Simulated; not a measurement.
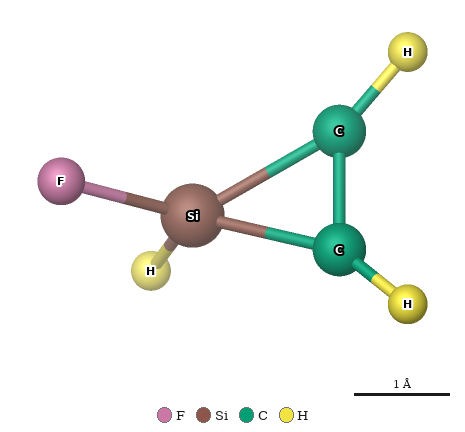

Starting structure of C2H3FSi. The picture is a ball-and-stick view, seen at a tilt.



All numbers below come from RKS PBE0-D4/def2-TZVP.

Input file:
```yaml
crystal:
  periodic: [false, false, false]
  atoms:
    - {symbol: F, position_ang: [-1.915141, -1.211590, 0.036106]}
    - {symbol: Si, position_ang: [-0.755991, -0.173672, -0.481358]}
    - {symbol: C, position_ang: [0.331046, 0.696942, 0.672545]}
    - {symbol: C, position_ang: [0.968306, -0.329082, 0.041843]}
    - {symbol: H, position_ang: [-1.237271, 0.334914, -1.795081]}
    - {symbol: H, position_ang: [0.624089, 1.436704, 1.436409]}
    - {symbol: H, position_ang: [1.984964, -0.754215, 0.089538]}
basis:
  gaussian: {orbitals: def2-TZVP}
hamiltonian: {xc: pbe0, dispersion: d4}
relax: {f_tol: 0.005, max_steps: 200}
```

Run as
```bash
dft run in.yaml --threads 2 --pin off --events-out ev --progress --plain --max-ram 4352MiB
```

**What does the optimiser find from here?**

Over 5 geometry steps the energy falls by 1.63 kcal/mol. The largest force component goes from 0.95 to 0.0014 eV/Å. The largest move after the best rigid fit is that of F1, 0.044 Å. By element the largest moves are F 0.044 Å, H 0.037 Å, C 0.018 Å, Si 0.015 Å. Some distances before and after: F1–Si2 1.640 → 1.595 Å, Si2–C3 1.809 → 1.780 Å, C3–H6 1.103 → 1.084 Å, Si2–H5 1.489 → 1.472 Å.

Final geometry:

```xyz
7

F    -1.8786   -1.1866    0.0323
Si   -0.7492   -0.1775   -0.4683
C     0.3212    0.6874    0.6612
C     0.9511   -0.3269    0.0377
H    -1.2181    0.3303   -1.7681
H     0.6205    1.4093    1.4120
H     1.9531   -0.7361    0.0932
```

The PBE0-D4/def2-TZVP run behind this (7 atoms in its input) took 15 s (wall time) on 2 threads of Arm Neoverse V2. The host was shared, and the program was a development build.
